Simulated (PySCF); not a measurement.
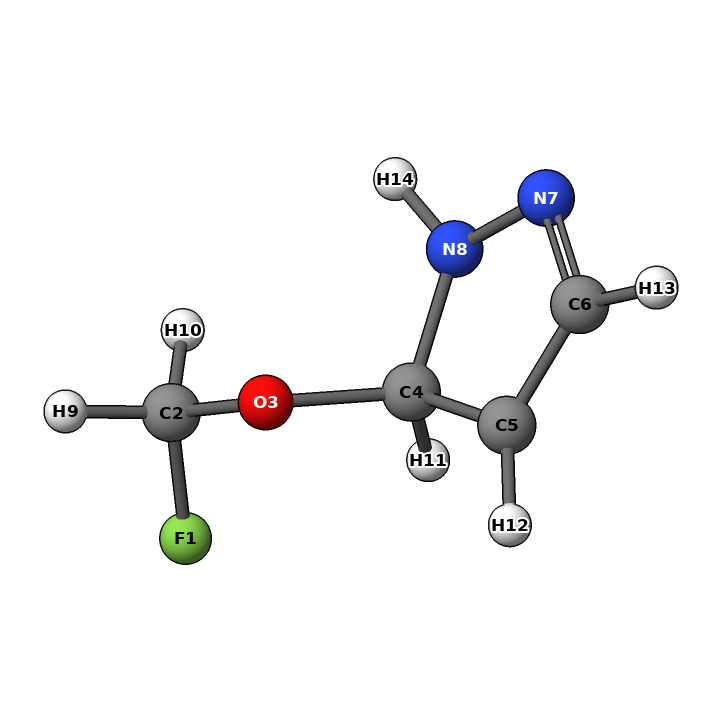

The questions are on Mulliken spin populations. State: neutral, doublet. The computed structure is the end point of a GFN2-xTB optimisation. No frequency run is at hand to confirm it as a minimum. Properties computed with UKS B3LYP, pcH-1 on C F H N O, non-relativistic (PySCF 2.14.0).

### Which atom carries the largest spin population?

C5 (0.51 e).

### Which atom has the lowest spin population?

C6 (−0.19 e); a negative value comes from spin polarisation.

List the Mulliken spin populations.

| atom | value (e) |
| --- | --- |
| F1 | 0.00 |
| C2 | 0.00 |
| O3 | 0.04 |
| C4 | −0.03 |
| C5 | 0.51 |
| C6 | −0.19 |
| N7 | 0.46 |
| N8 | 0.18 |
| H9 | 0.00 |
| H10 | 0.00 |
| H11 | 0.03 |
| H12 | −0.02 |
| H13 | 0.01 |
| H14 | −0.01 |

Mulliken values depend strongly on the basis set.

Cost: the PySCF run behind this (14 atoms in its input) took 57 s of wall time on one thread of Arm Neoverse V1, with a peak memory of 0.97 GiB. The host was shared with other jobs.
